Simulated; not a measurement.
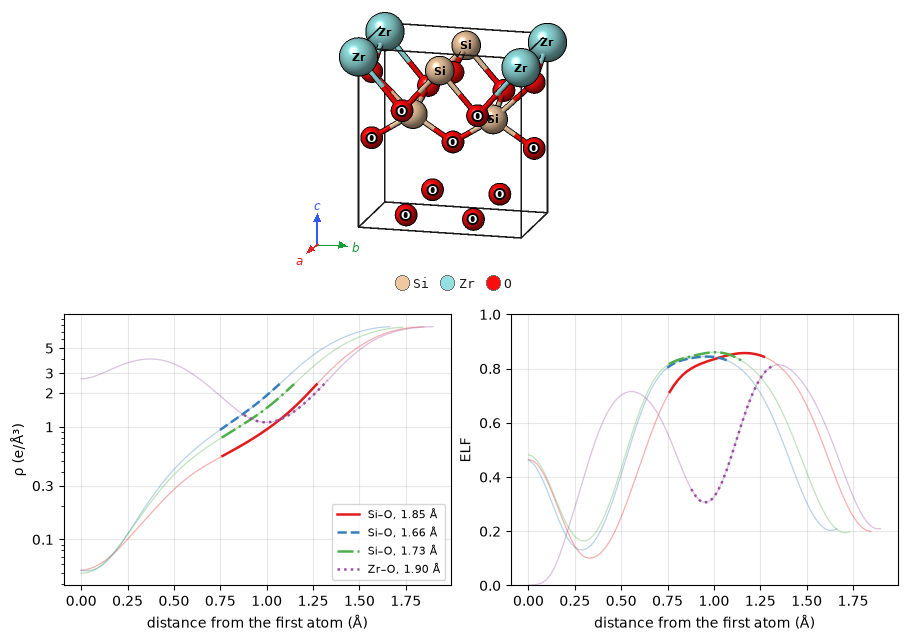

Figure 1: ZrSi3O8. Valence charge density (pseudo) and electron localisation function along straight lines between neighbouring atoms. Thin, pale parts lie inside the atomic spheres. The structure is drawn too.

Space group Pmm2; a cell that goes back to a database of computed crystals (as listed there, or changed since), not necessarily the ambient phase; started from the tetragonal host prototype, which need not be the ambient phase.

Theory: DFT, PBE, plane waves, PAW.

The density is the valence pseudo-density of a PAW calculation; it isn't the true density close to the nuclei.

Input

```
crystal:
  lattice:
    - [3.09224225, 0.0, 0.0]
    - [0.0, 6.18448451, 0.0]
    - [0.0, 0.0, 4.49481756]
  atoms:
    - { symbol: Si, position: [0.5, 0.25, 0.5] }
    - { symbol: Zr, position: [0.0, 0.0, 0.0] }
    - { symbol: O, position: [0.5, 0.0, 0.30279212] }
    - { symbol: O, position: [0.0, 0.25, 0.19720788] }
    - { symbol: O, position: [0.0, 0.25, 0.69720788] }
    - { symbol: O, position: [0.5, 0.0, 0.80279212] }
    - { symbol: Si, position: [0.5, 0.75, 0.5] }
    - { symbol: Si, position: [0.0, 0.5, 0.0] }
    - { symbol: O, position: [0.5, 0.5, 0.30279212] }
    - { symbol: O, position: [0.0, 0.75, 0.19720788] }
    - { symbol: O, position: [0.0, 0.75, 0.69720788] }
    - { symbol: O, position: [0.5, 0.5, 0.80279212] }
kpoints:
  mp_grid: { grid: [8, 4, 6] }
hamiltonian:
  xc: pbe
scf:
  occupations: { method: fermi_dirac, width: 0.02 }
relax:
  f_tol: 0.005
  cell: {}
output:
  write_density: true
  write_potential: true
  elf: true
  volumetric_format: npy
```

Below, planes, directions and counts refer to the conventional cell (a = 3.55 Å, b = 5.77 Å, c = 6.36 Å, α = 90.00°, β = 90.00°, γ = 90.00°).

The fields are those of the run's last geometry, not of the input's.

Question: Compare the contacts.

Answer: Si–O (1.85 Å): ρ at the midpoint is about 0.78 e/Å³; the ELF peaks at about 0.85 between the atoms.
Si–O (1.66 Å): the density is about 1.2 e/Å³ at the midpoint; the ELF peaks at about 0.85 between the atoms.
Si–O (1.73 Å): ρ is about 1 e/Å³ halfway; the ELF peaks at about 0.85 between the atoms.
Zr–O (1.90 Å): the density is about 1.1 e/Å³ at the midpoint; the ELF peaks at about 0.80 in the valence shell of O, 0.5 Å from its nucleus, and drops to about 0.30 between the two atoms.

Time and hardware: the PBE relaxation behind this (12 atoms in its input) took 3.3 min on one NVIDIA H100 GPU, with 2 threads of AMD EPYC 7R13 (Zen 3). The machine was shared, and the program was a development build.
